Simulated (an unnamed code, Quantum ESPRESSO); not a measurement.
# Ni(100), 5 layers against a metal electrode: the electrode's level over the Fermi level at a withheld member of a series

**Set-up.** Quantum ESPRESSO 7.5, PBE, GBRV ultrasoft. The slab is relaxed neutral, then held. ESM with bc3: vacuum below and a metal electrode about 6 Å above the top atoms. Cold smearing of 0.02 Ry. Charges are set per cell from the starting area. The slabs take the lattice constants of the bulk relaxed by the same program. The series steps the charge of the slab (positive: electrons removed).

```
charge of the slab  electrode's level over the Fermi level (eV)
     1 ×10¹³ e/cm²                                        5.712
     2 ×10¹³ e/cm²                                        6.527
     3 ×10¹³ e/cm²                                        7.347
   4.5 ×10¹³ e/cm²                                        8.588
     7 ×10¹³ e/cm²                                       10.677
     8 ×10¹³ e/cm²                                       11.519
```

To predict: What is the electrode's level over the Fermi level at 6 ×10¹³ e/cm²?

**Fit.** The rows at 4.5 ×10¹³ e/cm² and 7 ×10¹³ e/cm² give a slope of (10.677 − (8.588))/(7 − (4.5)) = 0.8356, so a straight line gives 9.841 eV. A parabola through these and the row at 3 ×10¹³ e/cm² gives 9.838 eV.

**The withheld run.** 9.838 eV. The line misses by +0.003 and the parabola by 0.000 eV. Both misses are under 5 % of the step from the nearer row.

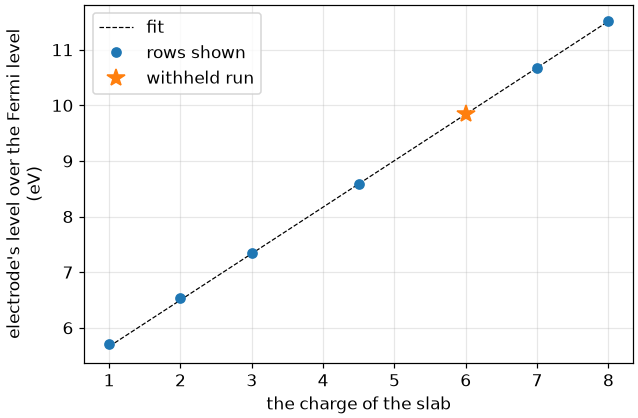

The rows shown, the fit and the withheld run.

Caveats: Vacuum fills the gap; ions don't answer the charge; added electrons can spill towards the electrode at the most negative charges. Members without a usable value, or on the other side of zero field or charge, are not listed.

Measured cost of this study's runs, whether or not they are used above (Quantum ESPRESSO's pw.x, SCF, PBE, spin-polarised, Ni, 5 atoms, k-mesh 12×12×1, cutoff 40 Ry): 10 runs, 2.5 to 5.2 min each, on 4 MPI ranks of Arm Neoverse V1, shared host.

[Logs are printed without paths, hosts, clocks, repeated set-up lines and the standing remarks that a program may print on its own settings, such as how far it seeks lower states.]
